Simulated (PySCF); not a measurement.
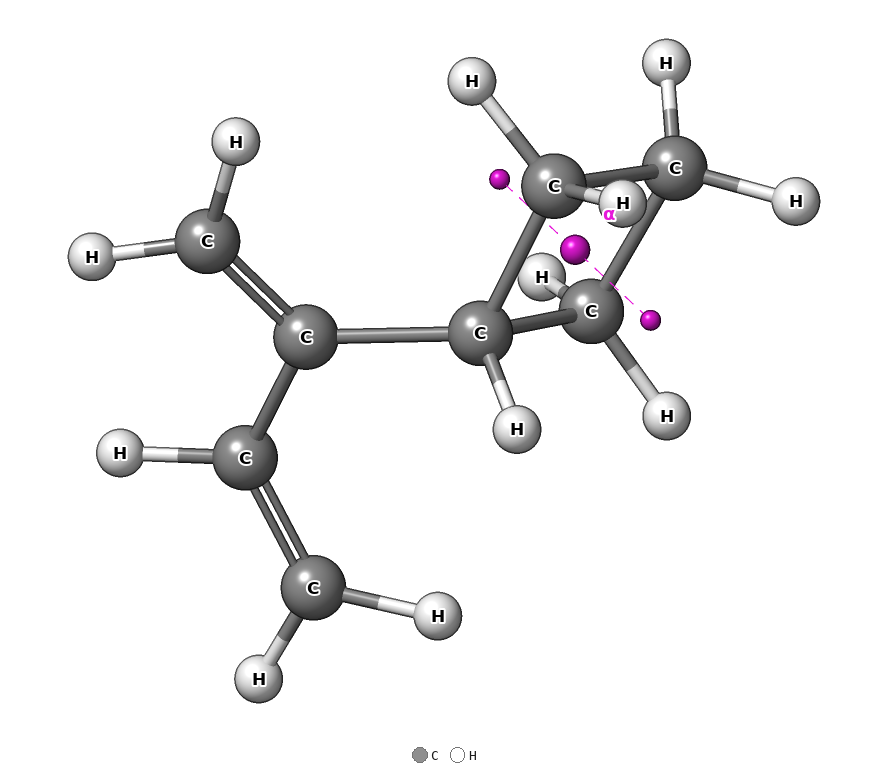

The small points mark where nucleus-independent chemical shifts (NICS) were computed: at the centre of each lettered ring and 1 Å above and below it. Geometry: a frame of a GFN2-xTB molecular-dynamics simulation, not a minimum. Level of theory: GIAO PBE0/pcSseg-1 NMR shielding, non-relativistic, gas phase (PySCF 2.14.0).

Give NICS(0), NICS(1) and the out-of-plane component NICS(1)zz for each ring (means of the two sides).

| ring | members | NICS(0) | NICS(1) | NICS(1)zz |
| --- | --- | --- | --- | --- |
| α | C4 | 1.5 | 0.6 | 6.2 |

Values in ppm.

The PBE0/pcSseg-1 NMR shielding run behind this (20 atoms in its input) took 34 s of wall time on one thread (processor not recorded).
